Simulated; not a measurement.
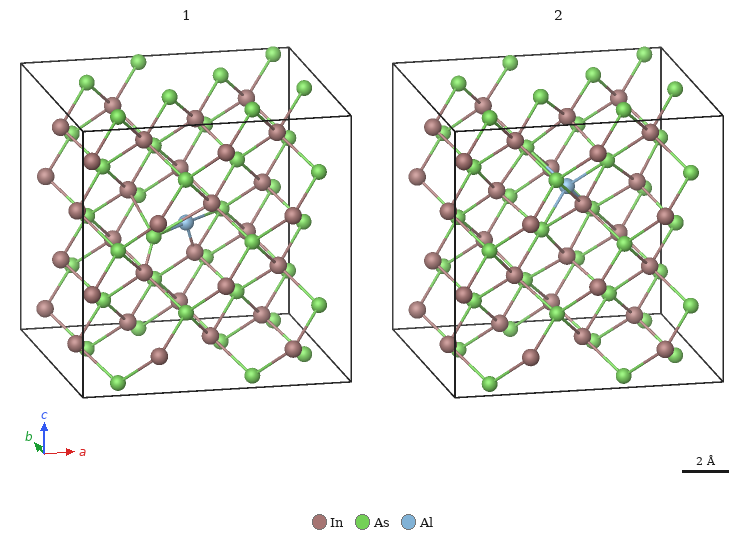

Two geometries of a defect cell of composition In32As32Al (cell charge +2), drawn at one scale. One is the start of a relaxation, the other its converged end. Style: ball-and-stick. Shown: the cell of the calculation (origin shifted), slightly off an axis.

All numbers below come from an electronic-structure code, DFT, PBEsol, PAW, plane waves. Settings: plane-wave cutoff 420 eV; k-point mesh 1 × 1 × 1; mesh shifted by (0.25, 0.25, 0.25); collinear spin; atoms relaxed in a fixed cell; force threshold 0.03 eV/Å; at most 80 steps.

Which of the two is the end point?

Answer. Structure 2 is the relaxed one. The atoms of the start lie slightly off their symmetric places, so part of the fall in energy undoes that. The atom that moves furthest is the Al atom (1.69 Å along [1 1 3]). By element the largest moves are Al 1.69 Å, As 1.32 Å, In 0.17 Å. The cell doesn't change. Some distances before and after: Al–In 1.740 → 3.197 Å, As–As 2.981 → 4.340 Å, Al–As 3.836 → 2.571 Å, Al–As 3.781 → 2.571 Å. New bonds form, among them: Al–As (3.78 → 2.57 Å), Al–As (3.84 → 2.57 Å), As–In (3.77 → 2.71 Å). Bonds break, among them: Al–In (1.74 → 3.20 Å). Among the angles between lasting bonds that change: As–Al–As 178.4° → 109.1°, In–As–Al 120.4° → 179.9°, In–As–Al 145.4° → 179.8°. The energy falls by 20.652 eV per cell of the calculation in 15 geometry steps. Largest force component: 39 eV/Å at the start, 0.013 eV/Å at the end. Cost: 22 s on 1 × NVIDIA GB200 with 8 threads of Arm Neoverse-V2, peak memory 2.4 GiB.

Limits of the set-up: the cell is charged, on a uniform background, and energies carry no finite-size correction.
